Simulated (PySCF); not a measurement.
# Run report: AlH3, frequency calculation

The run: frequency calculation of AlH3. Method and program: RKS PBE0-D4/def2-TZVP, density fitting (PySCF 2.14.0).

The geometry comes from this level: PBE0-D4/def2-TZVP.

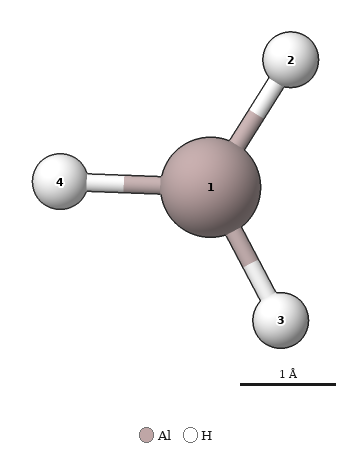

Figure 1. The input geometry (ball-and-stick view, seen on its broad side; atoms are numbered from 1 in the order of the input). Sticks mark near contacts. Bond lengths as drawn: Al–H 1.59 Å.

### Input
```python
import json, numpy as np
from pyscf import gto, scf, dft, mp, cc
EV, BOHR = 27.211386245988, 0.529177210903
mol = gto.M(atom="""
Al -0.844864 0.350052 -1.291340
H 0.107899 -0.600985 -2.129633
H -2.121969 -0.247177 -0.565217
H -0.520515 1.898371 -1.179197
""", basis="def2-tzvp", charge=0, spin=0, max_memory=7225, verbose=0)
def mean_field(mol, dm=None):
    mf = dft.RKS(mol, xc="pbe0").density_fit()
    mf.conv_tol = 1e-9; mf.grids.level = 4
    mf.kernel(dm0=dm)
    if not mf.converged: mf = mf.newton().run(mf.mo_coeff, mf.mo_occ)
    assert mf.converged
    return mf
def d4(mol):
    from pyscf.dispersion.dftd4 import DFTD4Dispersion
    real = gto.M(atom=[(mol.atom_pure_symbol(i), mol.atom_coord(i)) for i in range(4)], unit='B', charge=mol.charge, spin=None, basis='def2-svp', verbose=0)
    r = DFTD4Dispersion(real, xc="pbe0", atm=True).get_dispersion(grad=True); return r["energy"], r["gradient"]
def energy_and_gradient(mol, dm=None):
    mf = mean_field(mol, dm); e, g = d4(mol)
    return mf, (mf.e_tot + e) * EV, (mf.nuc_grad_method().kernel()[:4] + g) * EV / BOHR
out = {}
from pyscf.hessian import thermo
mf = mean_field(mol); n = mol.natm; h = mf.Hessian().kernel(); x0 = mol.atom_coords()
for i in range(n):
    for a in range(3):
        g = []
        for s in (1, -1):
            x = x0.copy(); x[i, a] += s * 0.005; g.append(d4(mol.set_geom_(x, unit='B', inplace=False))[1])
        h[i, :, a, :] += (g[0] - g[1]) / 0.01
for i in range(n): h[i, i] -= h[i].sum(0)  # translational sum rule: the analytic Hessian lacks the grid's response
w = thermo.harmonic_analysis(mol, h, imaginary_freq=False)['freq_wavenumber']; r = w[w > 0] * 1.239842e-4; T = [298.15, 498.15, 698.15, 898.15]
print("Vibrations: " + " ".join(f"{a:.2f}" for a in w) + f" cm⁻¹, zero-point energy {r.sum() / 2:.6f} eV")
A = [r.sum() / 2 + 8.617333e-5 * t * np.log(1 - np.exp(-r / 8.617333e-5 / t)).sum() for t in T]
out.update(energy=(mf.e_tot + d4(mol)[0]) * EV, converged=True, hessian=(h.transpose(0, 2, 1, 3).reshape(3 * n, -1) * EV / BOHR**2).round(5).tolist(), temperatures=T, free_energy=A)
out['s2'] = mf.spin_square()[0]; out['nelec'] = mol.nelec
print(f"Total energy {out['energy']:.6f} eV, <S^2> {out['s2']:.4f}")
json.dump(out, open("out.json", "w"), default=float)
```

Machine: 4 threads of AMD EPYC, 23 GiB of memory available, shared host.

Run as:
```bash
OMP_NUM_THREADS=4 python run.py
```

### The program's output
```
Vibrations: 703.64 788.43 788.46 1924.57 1933.41 1933.48 cm⁻¹, zero-point energy 0.500400 eV
Total energy -6641.744964 eV, <S^2> 0.0000
```

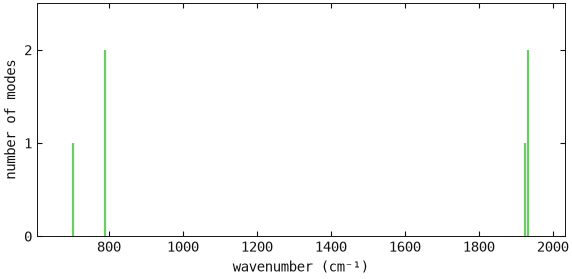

Figure 2. Harmonic vibrational wavenumbers from the force constants; neighbouring modes closer than 6 cm⁻¹ are counted in one stick. 6 modes from 704 to 1933 cm⁻¹, none imaginary.

### Key numbers

```tsv
quantity	value
outcome	converged
total energy	−6641.7450 eV
wall time	6.9 s (CPU time 22 s)
peak memory	0.78 GiB
```
